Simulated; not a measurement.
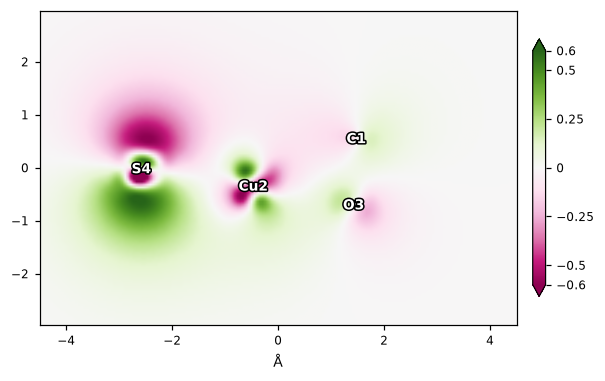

Figure. CH3CuOS. One frontier orbital on the plane of atoms C1, Cu2 and S4 (values in Å⁻³ᐟ²; the overall sign is arbitrary).

Geometry: B3LYP-D3(BJ)/def2-SVP.

Method: isolated molecule in a Gaussian basis; Kohn-Sham density functional theory, functional PBE0.

The calculation's input:

```
crystal:
  periodic: [false, false, false]
  atoms:
    - symbol: C
      position_ang: [-3.705818, -0.178038, 0.059642]
    - symbol: Cu
      position_ang: [-1.804973, -0.147396, 1.040749]
    - symbol: O
      position_ang: [-3.641634, -0.718304, 1.186892]
    - symbol: S
      position_ang: [0.251987, 0.424514, 0.920598]
    - symbol: H
      position_ang: [0.042752, 1.626501, 1.513605]
    - symbol: H
      position_ang: [-4.047480, 0.872173, -0.059131]
    - symbol: H
      position_ang: [-3.595982, -0.771614, -0.872660]
basis:
  gaussian: {orbitals: def2-TZVPD}
hamiltonian: {xc: {name: PBE0}}
output: {forces: true, orbitals: {seedname: orbitals}}
```

Run with:

```sh
dft run input.yaml --threads 2 --pin off --max-ram 4350MiB --events-out events.jsonl --progress --plain --runs-dir runs
```

Which orbital is it: HOMO or LUMO?

Answer. The HOMO, at −6.54 eV. It lies mainly on S4 (about 80 %) and Cu2 (about 15 %); largely a lone pair of S4.

The run behind this (7 atoms in its input) took 4.2 s (wall time) on 2 threads of Intel Xeon 6975P-C (Granite Rapids). The host was shared with other jobs. The program was a development build.
